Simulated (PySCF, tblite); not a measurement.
**cyclopropylacetonitrile (C₅H₇N): a rotation path, then NMR shifts on frames**

Aim: move cyclopropylacetonitrile (C₅H₇N) (`N#CCC1CC1`) away from its starting geometry and see how NMR shifts follow the geometry.

The runs use tblite 0.8.0 and PySCF 2.14.0, with density-fitted response routines of our own; the level of theory stands in each step. All values are computed, except where a source is named. Atoms are numbered from 0 throughout.

## 1. Starting geometry

13 atoms, charge 0, multiplicity 1; geometry from: GFN2-xTB.

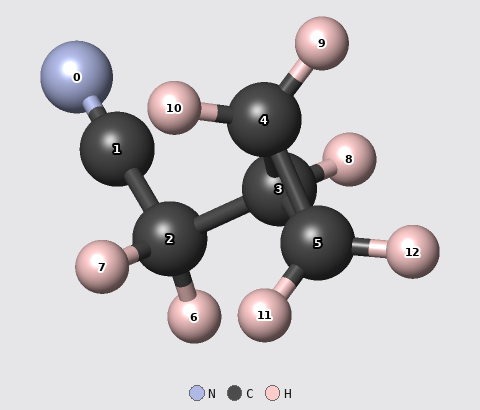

As it starts; nitrogen light blue, carbon dark grey, hydrogen pink, atoms numbered.

## 2. A band between two rotamers with GFN2-xTB

Job settings and geometry (Å):

```
{"job": {"kind": "neb", "xc": "GFN2-xTB", "basis": "xTB", "atoms": [1, 2, 3, 4], "turn": 120}, "charge": 0, "multiplicity": 1}
N     -2.523437     1.807204    -0.975449
C     -1.968247     0.921473    -0.513508
C     -1.249230    -0.189732     0.058802
C      0.177469    -0.224360    -0.455614
C      1.228206     0.601438     0.221228
C      1.236893    -0.890104     0.368809
H     -1.774400    -1.113656    -0.205251
H     -1.258148    -0.082786     1.147079
H      0.243855    -0.327748    -1.531914
H      1.988747     1.065285    -0.387353
H      0.937140     1.197437     1.073220
H      0.953254    -1.310343     1.322197
H      2.003509    -1.453623    -0.139974
```

Level: GFN2-xTB climbing-image nudged elastic band, gas phase.

On the command line:

```
$ OMP_NUM_THREADS=1 python probes_run.py task.json out
```

The driver reads the jobs from task.json and runs them one after another.

What it wrote:

```text
image   E - E0 / eV
  0      -0.0000
  1       0.0124
  2       0.0365
  3       0.0594
  4       0.0673
  5       0.0552
  6       0.0310
  7       0.0091
  8       0.0001
```

The final band, with the dihedral C1–C2–C3–C4:

```
image  dihedral (°)  energy (eV)  energy (kcal/mol)
    0            85        0.000                0.0
    1           101        0.012                0.3
    2           116        0.037                0.8
    3           131        0.059                1.4
    4           147        0.067                1.6
    5           162        0.055                1.3
    6           177        0.031                0.7
    7           192        0.009                0.2
    8           205        0.000                0.0
```

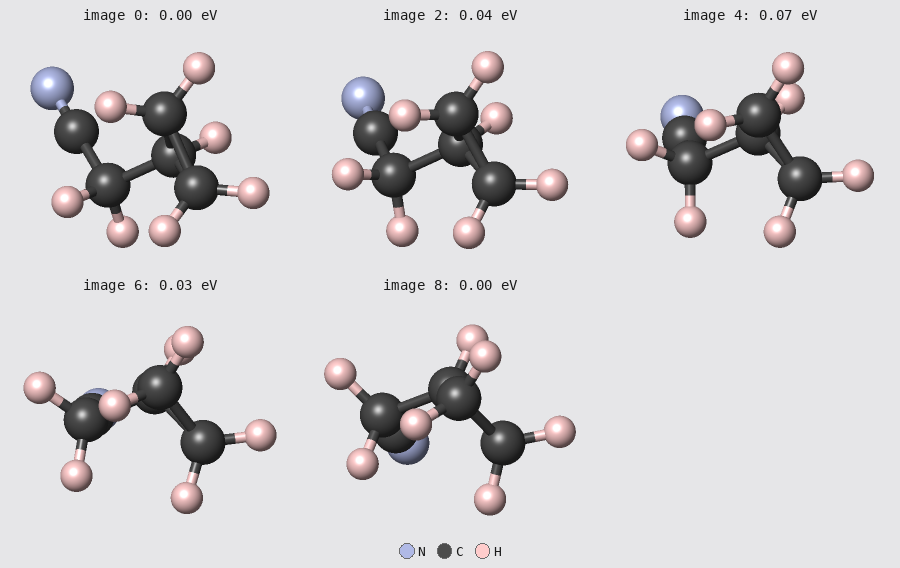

Images along the band.

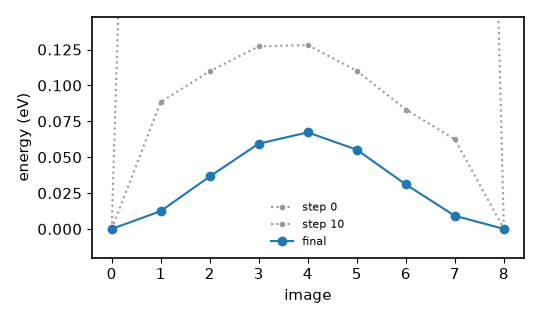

Energy along the band, early and final.

## 3. NMR shieldings: image 0, PBE0/pcSseg-1

Job settings and geometry (Å):

```
{"job": {"kind": "nmr", "xc": "PBE0", "basis": "pcSseg-1", "pop": false}, "charge": 0, "multiplicity": 1}
N     -2.523400     1.807200    -0.975400
C     -1.968200     0.921500    -0.513500
C     -1.249200    -0.189700     0.058800
C      0.177500    -0.224400    -0.455600
C      1.228200     0.601400     0.221200
C      1.236900    -0.890100     0.368800
H     -1.774400    -1.113700    -0.205300
H     -1.258100    -0.082800     1.147100
H      0.243900    -0.327700    -1.531900
H      1.988700     1.065300    -0.387400
H      0.937100     1.197400     1.073200
H      0.953300    -1.310300     1.322200
H      2.003500    -1.453600    -0.140000
```

Method: GIAO PBE0/pcSseg-1 NMR shielding, non-relativistic, gas phase.

What it wrote:

```text
coarse grid: 10832 points
cycle   1  E = -249.0291880422  dE =  8.583e-01  |g| = 4.589e-01  |ddm| = 3.218e+00
cycle   2  E = -248.9022552528  dE =  1.269e-01  |g| = 9.015e-01  |ddm| = 1.115e+00
cycle   3  E = -249.0802989569  dE = -1.780e-01  |g| = 1.274e-01  |ddm| = 7.216e-01
cycle   4  E = -249.0839287193  dE = -3.630e-03  |g| = 3.793e-02  |ddm| = 1.143e-01
cycle   5  E = -249.0842468215  dE = -3.181e-04  |g| = 8.575e-03  |ddm| = 3.772e-02
cycle   6  E = -249.0842642738  dE = -1.745e-05  |g| = 1.430e-03  |ddm| = 8.737e-03
cycle   7  E = -249.0842647111  dE = -4.374e-07  |g| = 3.845e-04  |ddm| = 1.358e-03
final grid: 104640 points
cycle   8  E = -249.1195921301  dE = -3.514e-05  |g| = 7.187e-03  |ddm| = 2.770e-02
cycle   9  E = -249.1195890089  dE =  3.121e-06  |g| = 8.094e-03  |ddm| = 1.265e-02
cycle  10  E = -249.1196054225  dE = -1.641e-05  |g| = 8.444e-04  |ddm| = 6.810e-03
cycle  11  E = -249.1196055429  dE = -1.204e-07  |g| = 4.328e-04  |ddm| = 9.182e-04
cycle  12  E = -249.1196055793  dE = -3.636e-08  |g| = 1.227e-04  |ddm| = 3.278e-04
cycle  13  E = -249.1196055826  dE = -3.312e-09  |g| = 2.170e-05  |ddm| = 8.880e-05
cycle  14  E = -249.1196055827  dE = -9.891e-11  |g| = 5.351e-06  |ddm| = 1.986e-05
converged SCF energy = -249.1196055827

GIAO shielding tensors (ppm)
atom      isotropic    diamagn.    paramagn.     s11        s22        s33       span
  0 N      -30.630     339.864    -370.493   -198.902   -192.421    299.434    498.335
  1 C       63.337     259.698    -196.361    -55.258    -48.272    293.540    348.798
  2 C      163.891     246.646     -82.756    148.394    160.578    182.701     34.307
  3 C      175.100     250.001     -74.901    146.768    161.554    216.978     70.211
  4 C      179.696     251.319     -71.623    147.297    176.938    214.851     67.554
  5 C      179.875     252.392     -72.517    150.166    176.629    212.830     62.664
  6 H       28.899      27.542       1.357     23.339     28.053     35.305     11.967
  7 H       30.575      29.312       1.263     25.580     30.201     35.945     10.365
  8 H       30.716      31.777      -1.062     23.921     28.520     39.706     15.784
  9 H       30.992      30.807       0.184     25.442     26.437     41.095     15.653
 10 H       31.420      31.428      -0.008     26.224     28.232     39.804     13.580
 11 H       31.604      31.195       0.409     25.786     28.846     40.181     14.395
 12 H       31.084      30.427       0.657     25.248     26.635     41.371     16.123
```

Wall time 13 s (1 thread of Intel Xeon Platinum 8488C, shared host); peak memory 0.64 GiB.

Shifts follow as δ = σ(reference) − σ, with reference shieldings (ppm) from runs at the same level and on the same kind of geometry: 1H TMS 31.72, 13C TMS 186.9, 15N NH3 267.7. The references are single molecules in the gas phase, so shifts against H2O, NH3, PH3, H3PO4 or CFCl3 are not on the usual liquid scales and can be off by tens of ppm. Each atom is listed at this fixed geometry, with no averaging over motion; a spectrum would average atoms that exchange fast.

```
atoms                               environment  σ (ppm)  δ (ppm)
   C1                            nitrile carbon     63.3    123.6
   C2                    sp3 CH2 α to a nitrile    163.9     23.0
   C3                three-membered-ring carbon    175.1     11.8
   C4                three-membered-ring carbon    179.7      7.2
   C5                three-membered-ring carbon    179.9      7.0
   H6     hydrogen on an sp3 CH2 α to a nitrile    28.90     2.82
   H7     hydrogen on an sp3 CH2 α to a nitrile    30.58     1.14
   H8  hydrogen on a three-membered-ring carbon    30.72     1.00
   H9  hydrogen on a three-membered-ring carbon    30.99     0.73
  H12  hydrogen on a three-membered-ring carbon    31.08     0.63
  H10  hydrogen on a three-membered-ring carbon    31.42     0.30
  H11  hydrogen on a three-membered-ring carbon    31.60     0.11
   N0                          nitrile nitrogen    -30.6    298.4
```

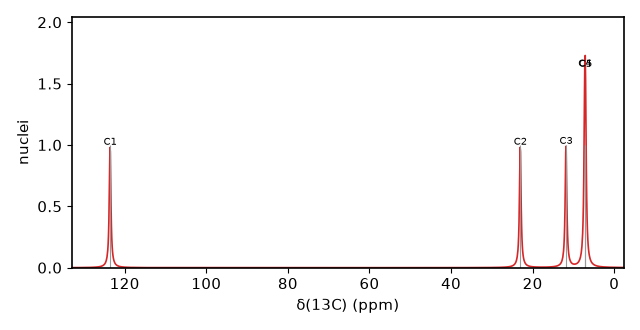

13C lines at the computed shifts, without couplings. Lines are broadened to a width of 0.47 ppm (Lorentzian).

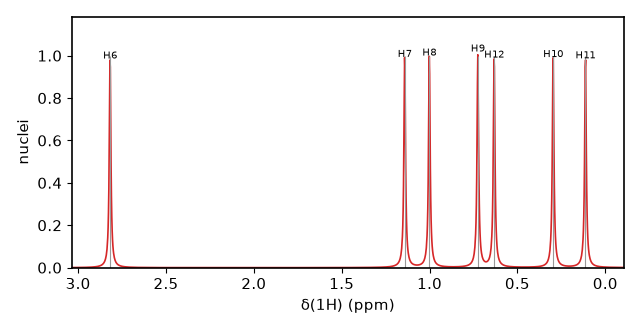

1H lines at the computed shifts, without couplings. Lines are broadened to a width of 0.01 ppm (Lorentzian).

Ring of atoms C3, C4, C5: NICS(0) -43.9, NICS(1) -8.7, NICS(1)zz -22.7 ppm (means of both faces).

In rings of three or four atoms NICS is ruled by the nearby σ bonds, so it says little on aromaticity.

## 4. Shielding tensors: image 2, PBE0/pcSseg-1

Job settings and geometry (Å):

```
{"job": {"kind": "nmr", "xc": "PBE0", "basis": "pcSseg-1", "pop": false}, "charge": 0, "multiplicity": 1}
N     -2.718300     1.383900    -1.401700
C     -2.079700     0.752400    -0.695000
C     -1.232300    -0.038500     0.160200
C      0.177900    -0.074100    -0.407800
C      1.309400     0.533600     0.361500
C      1.207000    -0.955900     0.231000
H     -1.650300    -1.048700     0.230400
H     -1.237300     0.403000     1.160600
H      0.210700     0.013800    -1.487100
H      2.086300     1.047600    -0.182200
H      1.091300     0.975000     1.322600
H      0.920600    -1.528100     1.100400
H      1.910400    -1.463700    -0.410600
```

Level: GIAO PBE0/pcSseg-1 NMR shielding, non-relativistic, gas phase.

What it wrote:

```text
coarse grid: 10832 points
cycle   1  E = -249.0264667523  dE =  8.615e-01  |g| = 4.601e-01  |ddm| = 3.226e+00
cycle   2  E = -248.8984334609  dE =  1.280e-01  |g| = 9.049e-01  |ddm| = 1.125e+00
cycle   3  E = -249.0777698934  dE = -1.793e-01  |g| = 1.271e-01  |ddm| = 7.317e-01
cycle   4  E = -249.0813990697  dE = -3.629e-03  |g| = 3.749e-02  |ddm| = 1.141e-01
cycle   5  E = -249.0817099185  dE = -3.108e-04  |g| = 8.726e-03  |ddm| = 3.856e-02
cycle   6  E = -249.0817281412  dE = -1.822e-05  |g| = 1.338e-03  |ddm| = 9.050e-03
cycle   7  E = -249.0817285214  dE = -3.803e-07  |g| = 3.722e-04  |ddm| = 1.229e-03
final grid: 104640 points
cycle   8  E = -249.1167007423  dE = -3.468e-05  |g| = 7.058e-03  |ddm| = 2.856e-02
cycle   9  E = -249.1166984311  dE =  2.311e-06  |g| = 7.793e-03  |ddm| = 1.266e-02
cycle  10  E = -249.1167136461  dE = -1.522e-05  |g| = 6.307e-04  |ddm| = 6.579e-03
cycle  11  E = -249.1167137329  dE = -8.679e-08  |g| = 2.067e-04  |ddm| = 7.465e-04
cycle  12  E = -249.1167137370  dE = -4.060e-09  |g| = 1.568e-04  |ddm| = 2.281e-04
cycle  13  E = -249.1167137422  dE = -5.192e-09  |g| = 2.395e-05  |ddm| = 1.044e-04
cycle  14  E = -249.1167137423  dE = -1.190e-10  |g| = 5.388e-06  |ddm| = 2.037e-05
converged SCF energy = -249.1167137423

GIAO shielding tensors (ppm)
atom      isotropic    diamagn.    paramagn.     s11        s22        s33       span
  0 N      -30.955     339.815    -370.770   -199.602   -188.947    295.685    495.286
  1 C       62.969     259.358    -196.389    -57.073    -48.159    294.139    351.212
  2 C      164.941     246.680     -81.738    149.393    159.553    185.877     36.483
  3 C      175.497     249.879     -74.383    149.538    157.220    219.732     70.195
  4 C      175.250     251.448     -76.198    140.446    174.251    211.053     70.607
  5 C      180.814     251.861     -71.047    151.737    177.061    213.645     61.909
  6 H       29.078      27.952       1.126     23.228     28.898     35.107     11.879
  7 H       30.190      28.854       1.336     25.254     29.727     35.589     10.336
  8 H       30.731      32.262      -1.531     23.691     29.154     39.348     15.657
  9 H       30.877      30.704       0.172     25.272     26.480     40.878     15.606
 10 H       31.512      31.251       0.261     26.285     28.508     39.742     13.457
 11 H       31.626      31.069       0.557     26.047     28.713     40.116     14.069
 12 H       31.080      30.537       0.543     25.289     26.709     41.241     15.952
```

Run time: 11 s. Hardware: 1 thread of Intel Xeon Platinum 8488C, shared host; peak memory 0.69 GiB.

This run: δ C1 124.0, C2 22.0, C4 11.7, C3 11.4, H6 2.64, H7 1.53 ppm.

[end of part 1 of 2]
